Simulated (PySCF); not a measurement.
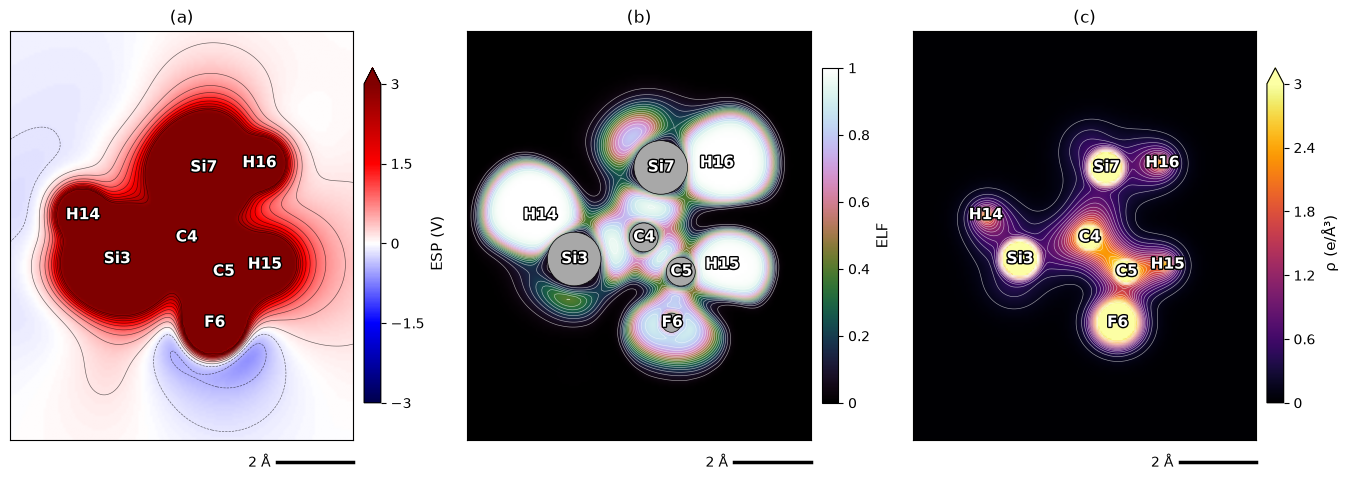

Figure. C$_{4}$H$_{13}$FOSi$_{3}$. (a) electrostatic potential; (b) electron localisation function; (c) electron density on the plane of atoms C4, Si3 and H14. Grey discs cover the atomic cores in the ELF map.

Geometry: GFN2-xTB.

The calculation used PBE0/pcSseg-1, SCF density, gas phase, non-relativistic (PySCF).

```yaml
atoms:
  - { symbol: C, position_ang: [-2.2888, 1.5826, -0.1561] }
  - { symbol: O, position_ang: [-1.4846, 0.9990, -1.1374] }
  - { symbol: Si, position_ang: [-1.2227, -0.5768, -1.4366] }
  - { symbol: C, position_ang: [-0.4308, -1.4307, 0.0636] }
  - { symbol: C, position_ang: [-1.1661, -1.7208, 1.1208] }
  - { symbol: F, position_ang: [-2.4988, -1.4620, 1.1789] }
  - { symbol: Si, position_ang: [1.4223, -1.7930, 0.1030] }
  - { symbol: Si, position_ang: [2.6525, 0.1705, 0.0403] }
  - { symbol: C, position_ang: [1.5873, 1.6791, 0.4898] }
  - { symbol: H, position_ang: [-2.0110, 1.2311, 0.8404] }
  - { symbol: H, position_ang: [-2.1504, 2.6637, -0.2058] }
  - { symbol: H, position_ang: [-3.3409, 1.3447, -0.3261] }
  - { symbol: H, position_ang: [-2.4551, -1.2862, -1.7850] }
  - { symbol: H, position_ang: [-0.2587, -0.4325, -2.5172] }
  - { symbol: H, position_ang: [-0.8369, -2.1820, 2.0431] }
  - { symbol: H, position_ang: [1.6693, -2.6207, 1.2967] }
  - { symbol: H, position_ang: [1.6751, -2.6718, -1.0488] }
  - { symbol: H, position_ang: [3.7919, 0.1355, 0.9749] }
  - { symbol: H, position_ang: [3.2429, 0.4172, -1.2848] }
  - { symbol: H, position_ang: [2.1517, 2.6047, 0.4191] }
  - { symbol: H, position_ang: [1.2057, 1.6064, 1.5052] }
  - { symbol: H, position_ang: [0.7356, 1.7612, -0.1789] }
```

**Interpret the plot.**

- The section cuts through Si, C, F and H sites.
- C–C (1.32 Å): the density is about 2.3 e/Å³ at the midpoint; the ELF peaks at about 0.90 between the atoms; a multiple bond.
- C–F (1.36 Å): ρ is about 2.2 e/Å³ halfway, with its minimum of 1.7 e/Å³ about 0.5 Å from C; the ELF peaks at about 0.85 between the atoms (a polar covalent bond).
- C–Si (1.89 Å): the density is about 0.89 e/Å³ at the midpoint; the ELF peaks at about 0.95 between the atoms (localised, covalent bonding).
- C–H (1.08 Å): the density is about 2.1 e/Å³ at the midpoint; the ELF climbs to about 1 towards the hydrogen, as it does in any bond to H (a covalent bond by its length).
- The ELF also peaks beside F6, away from the bonds: lone-pair regions.
- Outside the dense part of the molecule the potential is most negative (−0.6 V) near F6.

Cost: the PBE0/pcSseg-1 NMR shielding run behind this (22 atoms in its input) took 76 s on one thread of Arm Neoverse V1, with a peak memory of 1.1 GiB. The host was shared with other jobs.
